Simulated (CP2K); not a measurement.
**GeSi2H7 (SMILES [SiH2][SiH2][GeH3]) at GFN2-xTB**

What is the energy change on altering one bond length of GeSi2H7 at GFN2-xTB? 

The calculation is run with CP2K 2026.2.

### 1 The structure to begin with

GeSi2H7: 10 atoms, total charge 0, spin state doublet. As SMILES, `[SiH2][SiH2][GeH3]`. The shape comes from GFN2-xTB, which is rough for such elements, and wasn't checked as a minimum. This is one conformer, not always the lowest.

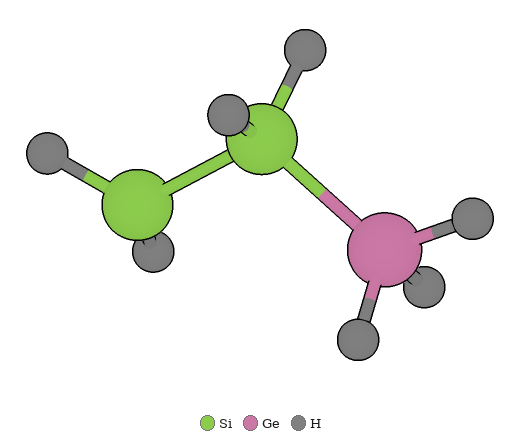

Viewed from a chosen angle; silicon green, germanium pink, hydrogen grey.

### 2 Energy and forces at GFN2-xTB

Contents of calc.inp:

```
&FORCE_EVAL
    METHOD Quickstep
    &DFT
        CHARGE 0
        MULTIPLICITY 2
        UKS T
        &QS
            METHOD XTB
            EPS_DEFAULT 1.0E-10
            &XTB
                GFN_TYPE TBLITE
                &TBLITE
                    METHOD GFN2
                &END
                CHECK_ATOMIC_CHARGES F
            &END
        &END
        &POISSON
            PERIODIC NONE
            POISSON_SOLVER ANALYTIC
        &END
        &SCF
            SCF_GUESS ATOMIC
            EPS_SCF 1.0E-07
            MAX_SCF 150
            ADDED_MOS 4
            &DIAGONALIZATION
                ALGORITHM STANDARD
            &END
            &MIXING
                METHOD DIRECT_P_MIXING
                ALPHA 0.4
            &END
        &END
        ! extra output
        &PRINT
            &MOMENTS
                PERIODIC F
                REFERENCE COM
                MAX_MOMENT 1
            &END
            &MO ON
                ENERGIES T
                OCCUPATION_NUMBERS T
                NDIGITS 6
                &EACH
                    QS_SCF 0
                &END
                ADD_LAST NUMERIC
            &END
            &HIRSHFELD OFF
            &END
        &END
    &END
    &SUBSYS
        &CELL
            ABC [angstrom] 15.3 14.4 13.7
            PERIODIC NONE
        &END
        &COORD
            Si    -1.930870     0.609850    -0.684730
            Si     0.306970     0.838140    -0.313390
            Ge     1.108490    -1.007760     0.873420
            H     -2.458410    -0.621070    -1.284200
            H     -2.704080     1.700270    -1.287850
            H      0.506190     2.032620     0.522750
            H      1.221810     1.042040    -1.453750
            H      2.571650    -1.023980     1.214550
            H      0.459550    -1.229580     2.210600
            H      0.918690    -2.340540     0.202610
        &END
        &TOPOLOGY
            &CENTER_COORDINATES
            &END
        &END
    &END
    ! extra output
    &PRINT
        &FORCES ON
        &END
    &END
&END
&GLOBAL
    PROJECT calc
    RUN_TYPE ENERGY_FORCE
    PRINT_LEVEL MEDIUM
&END
```

Run with:

```console
OMP_NUM_THREADS=1 cp2k.psmp -i calc.inp > calc.out 2>&1
```

Output:

```text
CP2K| version string:                                       CP2K version 2026.2
[...]
 GLOBAL| Method name                                                        CP2K
[...]
 GLOBAL| Run type                                                   ENERGY_FORCE
[...]
                             - Atoms:                                         10
[...]
                             - Spherical basis functions:                     34
[...]
 Number of electrons:                                                         10
[...]
  *** SCF run converged in    25 steps ***
[...]
  Fermi energy:                                                -0.29280451873296
[...]
 TB_DIPOLE| Moment [Debye]         -1.89095253       1.41143975      -1.01843156
 TB_DIPOLE| Derivative [a.u.]       0.00000000       0.00000000       0.00000000
[...]
 ENERGY| Total FORCE_EVAL ( QS ) energy [hartree]             -8.888677101330325
 FORCES| Atomic forces [hartree/bohr]
 FORCES|   Atom     x               y               z               |f|
 FORCES|      1 -1.28068015E-03 -1.56030833E-04 -2.00192497E-03   2.38163617E-03
 FORCES|      2  8.54327391E-04  4.66218255E-04  6.69663386E-04   1.18139062E-03
 FORCES|      3  2.06913740E-04 -4.90872015E-04  1.46679834E-04   5.52524754E-04
 FORCES|      4  3.29276745E-04  1.72940699E-04  8.93535065E-04   9.67851524E-04
 FORCES|      5  4.14416122E-04 -1.57313144E-04  4.11865269E-04   6.05079455E-04
 FORCES|      6  1.21608744E-04 -1.07185605E-05  1.15922955E-04   1.68349950E-04
 FORCES|      7 -5.84589652E-04 -8.13383505E-05 -9.57126635E-05   5.97931352E-04
 FORCES|      8  3.26856316E-05  1.61097813E-05 -3.86107783E-08   3.64400474E-05
 FORCES|      9 -6.30230393E-08  1.63619844E-05 -6.76042292E-05   6.95560947E-05
 FORCES|     10 -9.38955499E-05  2.24642183E-04 -7.23860355E-05   2.54008312E-04
 FORCES| Sum    -8.31176490E-17 -4.23109898E-17  2.42048135E-17
 FORCES| Total atomic force                                       9.63568183E-17
[...]
```

Wall time 0.53 s (1 thread of Arm Neoverse N1, shared host); peak memory 0.14 GiB.

### 3 The distorted shape

Contents of calc.inp:

```
&GLOBAL
  PROJECT calc
  RUN_TYPE ENERGY_FORCE
  PRINT_LEVEL MEDIUM
&END GLOBAL

&FORCE_EVAL
  METHOD QS
  &DFT
    CHARGE 0
    MULTIPLICITY 2
    UNRESTRICTED_KOHN_SHAM T
    &QS
      METHOD XTB
      EPS_DEFAULT 1.0E-10
      &XTB
        GFN_TYPE TBLITE
        &TBLITE
          METHOD GFN2
        &END TBLITE
        CHECK_ATOMIC_CHARGES F
      &END XTB
    &END QS
    &POISSON
      PERIODIC NONE
      POISSON_SOLVER ANALYTIC
    &END POISSON
    &SCF
      SCF_GUESS ATOMIC
      EPS_SCF 1.0E-07
      MAX_SCF 150
      ADDED_MOS 4
      &DIAGONALIZATION
        ALGORITHM STANDARD
      &END DIAGONALIZATION
      &MIXING
        METHOD DIRECT_P_MIXING
        ALPHA 0.4
      &END MIXING
    &END SCF
    &PRINT
      &MOMENTS
        PERIODIC F
        REFERENCE COM
        MAX_MOMENT 1
      &END MOMENTS
      &MO ON
        ENERGIES T
        OCCUPATION_NUMBERS T
        NDIGITS 6
        &EACH
          QS_SCF 0
        &END EACH
        ADD_LAST NUMERIC
      &END MO
      &HIRSHFELD OFF
      &END HIRSHFELD
    &END PRINT
  &END DFT
  &SUBSYS
    &CELL
      ABC [angstrom] 16.1 14.4 13.7
      PERIODIC NONE
    &END CELL
    &COORD
      Si    -2.714150     0.529945    -0.814705
      Si     0.306970     0.838140    -0.313390
      Ge     1.108490    -1.007760     0.873420
      H     -3.241690    -0.700975    -1.414175
      H     -3.487360     1.620365    -1.417825
      H      0.506190     2.032620     0.522750
      H      1.221810     1.042040    -1.453750
      H      2.571650    -1.023980     1.214550
      H      0.459550    -1.229580     2.210600
      H      0.918690    -2.340540     0.202610
    &END COORD
    &TOPOLOGY
      &CENTER_COORDINATES
      &END CENTER_COORDINATES
    &END TOPOLOGY
  &END SUBSYS
  &PRINT
    &FORCES ON
    &END FORCES
  &END PRINT
&END FORCE_EVAL
```

Run with:

```console
OMP_NUM_THREADS=1 cp2k.psmp -i calc.inp > calc.out 2>&1
```

Output:

```text
CP2K| version string:                                       CP2K version 2026.2
[...]
 GLOBAL| Method name                                                        CP2K
[...]
 GLOBAL| Run type                                                   ENERGY_FORCE
[...]
                             - Atoms:                                         10
[...]
                             - Spherical basis functions:                     34
[...]
 Number of electrons:                                                         10
[...]
  *** SCF run converged in    24 steps ***
[...]
  Fermi energy:                                                -0.28206918407714
[...]
 TB_DIPOLE| Moment [Debye]         -2.51718429       1.68804456      -1.17760200
 TB_DIPOLE| Derivative [a.u.]       0.00000000       0.00000000       0.00000000
[...]
 ENERGY| Total FORCE_EVAL ( QS ) energy [hartree]             -8.843654008467997
 FORCES| Atomic forces [hartree/bohr]
 FORCES|   Atom     x               y               z               |f|
 FORCES|      1  2.81660556E-02  2.39219833E-03  1.07938891E-02   3.02581782E-02
 FORCES|      2 -2.15330785E-02 -3.82395808E-03 -3.47656490E-03   2.21445846E-02
 FORCES|      3 -3.51438267E-03  1.80907981E-03 -1.51706204E-03   4.23380828E-03
 FORCES|      4  3.92531949E-04  1.05033965E-04 -2.20764281E-03   2.24472721E-03
 FORCES|      5  2.41632966E-04  1.92123954E-04 -2.46914366E-03   2.48836664E-03
 FORCES|      6 -2.42249322E-03 -4.93828605E-05 -7.27023271E-04   2.52971834E-03
 FORCES|      7 -2.45285410E-03 -8.28757522E-05 -5.85861504E-04   2.52321132E-03
 FORCES|      8  1.20665712E-03 -4.62009948E-04  3.94578036E-04   1.35098720E-03
 FORCES|      9 -8.84708735E-05  4.46309287E-05  1.31282589E-04   1.64481408E-04
 FORCES|     10  4.40164817E-06 -1.24840344E-04 -3.36451537E-04   3.58892913E-04
 FORCES| Sum     6.71527721E-17  6.44829242E-17 -5.13911830E-17
 FORCES| Total atomic force                                       1.06341883E-16
[...]
```

Wall time 0.5 s (1 thread of Arm Neoverse N1, shared host); peak memory 0.14 GiB.

### 4 What came out

Level: GFN2-xTB.

| quantity | value |
| --- | --- |
| first shape: total energy | -8.88868 Eh |
| first shape: dipole moment (from atomic charges alone) | 2.57 D |
| first shape: HOMO energy (highest over α and β) | -8.27 eV |
| first shape: LUMO energy (lowest over α and β) | -7.67 eV |
| first shape: largest force on an atom | 0.122 eV/Å |
| distorted shape: total energy | -8.84365 Eh |
| distorted shape: dipole moment (from atomic charges alone) | 3.25 D |
| distorted shape: HOMO energy (highest over α and β) | -7.88 eV |
| distorted shape: LUMO energy (lowest over α and β) | -7.47 eV |
| distorted shape: largest force on an atom | 1.556 eV/Å |
| energy change with the Si1–Si2 bond stretched from 2.280 to 3.078 Å | 1.225 eV |

What this shows: With the Si1–Si2 bond stretched from 2.280 to 3.078 Å the energy rises by 1.23 eV (28 kcal/mol). The first shape isn't relaxed at this level, so the change isn't measured from a minimum. The dipole (first shape) comes from point charges on the atoms alone, without atomic dipoles, so it is partial. The dipole (distorted shape) comes from point charges on the atoms alone, without atomic dipoles, so it is partial.
